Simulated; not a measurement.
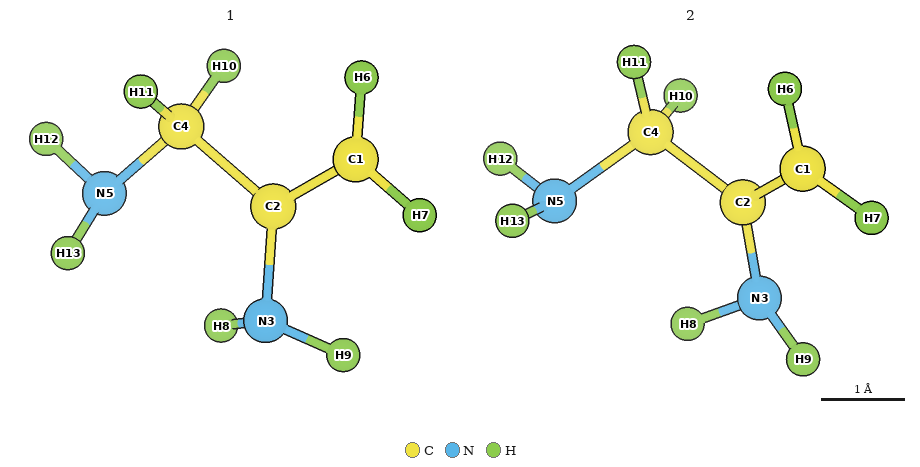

Two geometries of C₃H₈N₂, drawn at one scale. One is the start of a relaxation, the other its converged end. Style: ball-and-stick. Shown at a tilt.

Method: RKS PBE-D4/def2-SVP. Set-up: no spin polarisation; force threshold 0.015 eV/Å; at most 40 steps.

Which one is relaxed?

Answer. Structure 2 is the relaxed one. The run prepares an end point of a later path (inversion) calculation, from a guessed geometry. The largest moves after the best rigid fit, 0.75 Å, are those of N3 and H13. By element the largest moves are N 0.75 Å, H 0.74 Å, C 0.30 Å. Among the contacts that change: C4–H11 1.016 → 1.115 Å, C1–H6 1.024 → 1.099 Å, C4–N5 1.516 → 1.467 Å, C2–C4 1.568 → 1.520 Å. Among the angles between lasting bonds that change: N3–C2–C4 119.0° → 111.9°, C2–N3–H9 109.5° → 116.5°, C4–N5–H12 104.1° → 110.7°. Groups turn about C2–C4 by about 50°. After 16 accepted moves (20 points after the start) the energy has fallen by 0.771 eV. Largest force component: 5.5 eV/Å at the start, 0.013 eV/Å at the end. The line search rejected the trial steps at points 3, 12, 16, 19 of the run.

The PBE-D4/def2-SVP relaxation behind this (13 atoms in its input) took 30 s (wall time) on 2 threads of Intel Xeon Platinum 8488C (Sapphire Rapids), with a peak memory of 0.17 GiB. Command: `dft run input.yaml --threads 2 --pin off --max-ram 3072MiB --backend cpu --events-out ev --progress --plain --runs-dir out`. The host was shared, and the program was a development build.
